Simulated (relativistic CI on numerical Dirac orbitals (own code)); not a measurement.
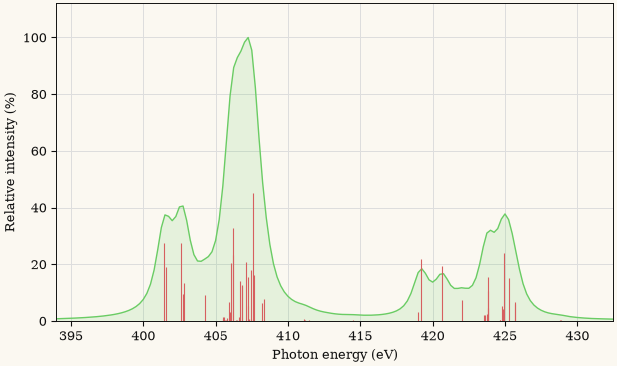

M₂,₃ X-ray absorption of Mo VI (Mo⁵⁺), [Kr] 4d, in a field of Td symmetry with 10Dq = −37,100 cm⁻¹. Sticks are the strongest transitions, on a scale of their own. Multiplet model: relativistic Dirac–Coulomb–Breit theory, one configuration a step, Slater integrals scaled by 0.8, 10 K, Voigt broadening (Lorentzian 1.2 eV, Gaussian 0.4 eV full widths), computed with a radial Dirac CI code.

Describe the spectrum.

The main maxima lie at 401.6 eV (37), 402.6 eV (41), 407.2 eV (100), 419.2 eV (18), 420.7 eV (17), 424.0 eV (32) and 425.0 eV (38), heights in % of the largest; the centroid is at 410.7 eV. The lower edge holds 0.71 of the intensity (branching ratio, edges parted at 416 eV, split at the minimum of the curve and uncertain by about 0.02), and the core spin-orbit splitting of the orbitals is 17.9 eV. The ground state has S = 0.50.

Caveat: free-ion energies, so absolute edge positions are off by a few eV from solids.
